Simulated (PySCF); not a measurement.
Run report: NaH₄S₂ (charge +1), excited-state calculation

System: NaH₄S₂, charge +1.
Method: TDDFT CAM-B3LYP/def2-SVPD, vertical, gas phase, core orbitals frozen in the response (PySCF 2.14.0).

The geometry comes from this level: PBE0-D3(BJ)/def2-SVPD.

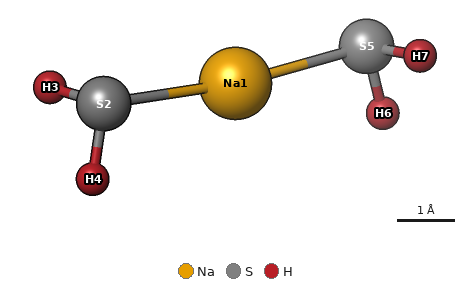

The structure (ball-and-stick view, seen at a tilt; atoms are numbered from 1 in the order of the input). Sticks mark near contacts. Bond lengths as drawn: H–S 1.35 Å and Na–S 2.80 Å.

**The input**
```
{"job": {"kind": "uv", "xc": "CAM-B3LYP", "basis": "def2-SVPD", "nstates": 6, "ntriplets": 2}, "charge": 1, "multiplicity": 1, "parts": [{"atoms": "0-0", "charge": 1, "multiplicity": 1}, {"atoms": "1-3", "charge": 0, "multiplicity": 1}, {"atoms": "4-6", "charge": 0, "multiplicity": 1}]}
Na     0.110306     2.073095    -0.658051
S      2.692677     2.259843    -1.714464
H      3.337435     2.905124    -0.714102
H      3.214943     1.058307    -1.374970
S     -2.525499     2.164984     0.274127
H     -2.591711     1.018800     0.990865
H     -3.192379     1.633520    -0.777348
```

The first line tells a small driver script what to run in PySCF; the rest is the geometry in Å.

Command:
```bash
OMP_NUM_THREADS=1 python <driver script> task.json out
```

**What the program printed**
```
coarse grid: 7352 points
cycle   1  E = -960.5180351464  dE =  4.283e-03  |g| = 2.136e-01  |ddm| = 2.125e+00
cycle   2  E = -960.5350234327  dE = -1.699e-02  |g| = 1.186e-01  |ddm| = 4.814e-01
cycle   3  E = -960.5396012892  dE = -4.578e-03  |g| = 1.710e-02  |ddm| = 1.691e-01
cycle   4  E = -960.5397129564  dE = -1.117e-04  |g| = 5.265e-03  |ddm| = 4.839e-02
cycle   5  E = -960.5397224241  dE = -9.468e-06  |g| = 7.414e-04  |ddm| = 7.602e-03
final grid: 56296 points
cycle   6  E = -960.6212391691  dE = -3.679e-06  |g| = 6.089e-04  |ddm| = 1.349e-02
cycle   7  E = -960.6212392734  dE = -1.043e-07  |g| = 3.230e-04  |ddm| = 1.328e-03
cycle   8  E = -960.6212393045  dE = -3.109e-08  |g| = 5.429e-05  |ddm| = 5.768e-04
cycle   9  E = -960.6212393061  dE = -1.550e-09  |g| = 1.217e-05  |ddm| = 1.287e-04
cycle  10  E = -960.6212393062  dE = -7.458e-11  |g| = 3.349e-06  |ddm| = 2.146e-05
converged SCF energy = -960.6212393062

Static polarisability (au): isotropic 49.874, principal 46.603 46.625 56.393

Singlet excitations
state   eV       nm        f      main configurations
  1   6.5368    189.7   0.27921   H->L 0.85, H-1->L+3 0.12
  2   6.6243    187.2   0.00133   H->L+4 0.17, H->L+1 0.17, H-1->L+5 0.16
  3   6.6294    187.0   0.00136   H->L+2 0.17, H->L+5 0.17, H-1->L+2 0.17
  4   6.6981    185.1   0.01193   H-1->L 0.79, H->L+3 0.17
  5   7.8691    157.6   0.00151   H->L+3 0.50, H-1->L+6 0.25, H-1->L 0.18
  6   7.8745    157.5   0.07316   H-1->L+3 0.47, H->L+6 0.33, H->L 0.11

Triplet excitations (Tamm-Dancoff, eV): 6.0879 6.1280

== part 2 alone, relaxed ==
coarse grid: 2864 points
cycle   1  E = -399.2320810425  dE = -1.276e-01  |g| = 1.682e-01  |ddm| = 1.363e+00
cycle   2  E = -399.2396809111  dE = -7.600e-03  |g| = 1.179e-01  |ddm| = 3.605e-01
cycle   3  E = -399.2439948076  dE = -4.314e-03  |g| = 7.684e-03  |ddm| = 1.632e-01
cycle   4  E = -399.2440236953  dE = -2.889e-05  |g| = 2.748e-03  |ddm| = 1.351e-02
cycle   5  E = -399.2440267248  dE = -3.030e-06  |g| = 5.360e-04  |ddm| = 3.709e-03
final grid: 22496 points
cycle   6  E = -399.2789839496  dE = -9.156e-07  |g| = 2.763e-04  |ddm| = 5.905e-03
cycle   7  E = -399.2789839750  dE = -2.534e-08  |g| = 1.182e-04  |ddm| = 5.089e-04
cycle   8  E = -399.2789839796  dE = -4.675e-09  |g| = 2.722e-05  |ddm| = 1.658e-04
cycle   9  E = -399.2789839800  dE = -3.430e-10  |g| = 8.692e-06  |ddm| = 5.042e-05
converged SCF energy = -399.2789839800

Static polarisability (au): isotropic 24.570, principal 24.236 24.540 24.935

Singlet excitations
state   eV       nm        f      main configurations
  1   6.0790    204.0   0.00000   H->L+1 0.98
  2   6.1266    202.4   0.06180   H->L 0.98
  3   7.8516    157.9   0.00000   H->L+2 0.98
  4   8.1098    152.9   0.00234   H->L+3 0.98
  5   8.6312    143.6   0.01711   H->L+4 0.88, H-1->L 0.10
  6   9.0294    137.3   0.11965   H->L+5 0.77, H->L+6 0.21

Triplet excitations (Tamm-Dancoff, eV): 5.5804 5.6724
```

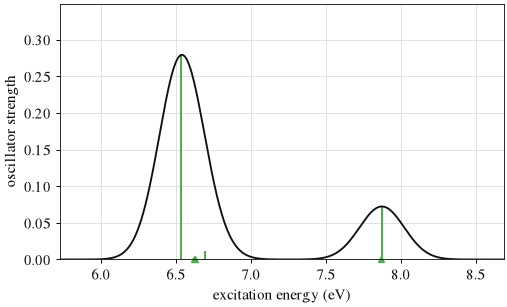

Computed excitations as sticks (degenerate states added up, dark ones marked on the axis), with a Gaussian envelope of 0.35 eV full width at half maximum, scaled to the tallest. Of the 6 states the lowest lies at 6.54 eV (f = 0.279); the strongest line is at 6.54 eV, or 190 nm (f = 0.279).

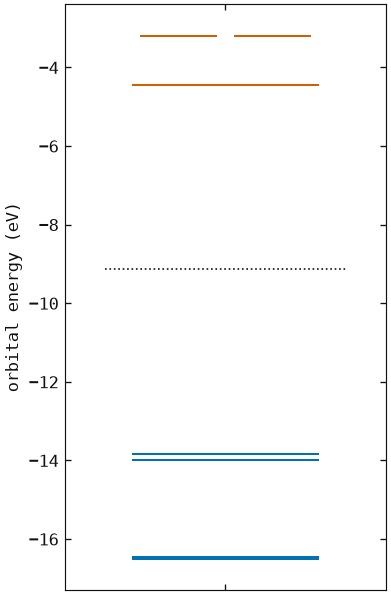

Orbital energies near the frontier; the dotted line parts filled from empty levels, and levels within 0.02 eV of each other stand side by side. Highest filled −13.83 eV, lowest empty −4.45 eV, 9.38 eV apart.

**Key numbers**

- outcome: converged
- total energy: −960.621239 hartree
- HOMO: −13.83 eV
- LUMO: −4.45 eV
- mean polarisability: 49.87 a.u.
- lowest singlet excitation: 6.54 eV
- hardware: 1 CPU thread, shared host
- wall time: 4.1 s
- peak memory: 0.48 GiB

Hardware used: one thread of Intel Xeon 6975P-C. The machine was shared with other jobs.
